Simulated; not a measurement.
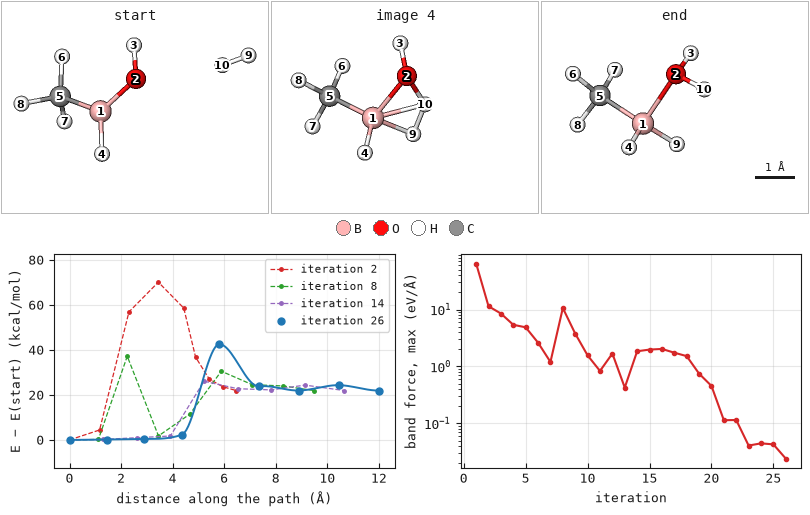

NEB run on CH7BO, made up at the start of CH$_{5}$BO and H2. Images are numbered from 0 (start) to 8 (end). The plot follows the band through its iterations. Style: ball-and-stick. Shown at a tilt.

Theory: RKS B3LYP-D4/def2-SVP. Settings: 7 movable images; climbing image; force threshold 0.03 eV/Å; iteration limit 60; starting path through a guess of the saddle point.

> Did the band converge, and can the barrier be trusted?

The run is converged, with reservations. The band converged in 26 iterations. The largest component of the band force went from 64 to 0.024 eV/Å. The climbing image converged on the top of the path. Its vibrational analysis gives one imaginary mode (1351i cm⁻¹), as a transition state must have. The first iteration put the highest image at 313.3 kcal/mol. The energy climbs by 42.5 kcal/mol to image 4 and then falls by 20.6 kcal/mol, so the end point sits at +21.9 kcal/mol. The profile has 2 maxima (images 4, 7) with a dip at image 6 (+22.0 kcal/mol), so the process runs in steps.

Limits of the set-up: the start holds two separate molecules, 2.5 Å apart at their closest, whose relative position is a soft coordinate.

Wall time of the runs: B3LYP-D4/def2-SVP vibrational analysis, 52 s; B3LYP-D4/def2-SVP path search (10 atoms), 3.5 min. They ran on one thread of Intel Xeon 6975P-C (Granite Rapids). This isn't a like-for-like benchmark. The hosts were shared, so the times are rough. The program was a development build.
